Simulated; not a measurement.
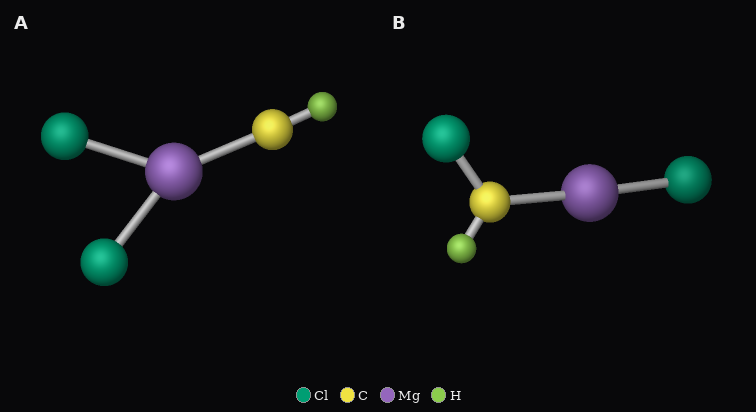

2 stationary structures of one formula. State: charge +1, singlet. Geometries: PBE-D4/def2-SVP. Electronic energies: PBE-D4/def2-SVP, without zero-point energy. No frequency run is at hand to confirm each as a minimum.

Question: Which structure is the most stable?

Answer: B is lowest (Cs); A lies 4.374 eV above it.

Cost: of two timed runs behind this (inputs of 5 atoms), the shorter took 50 s of wall time and the longer 59 s, on 2 threads of Arm Neoverse V1. The hosts were shared with other jobs. The program was a development build.
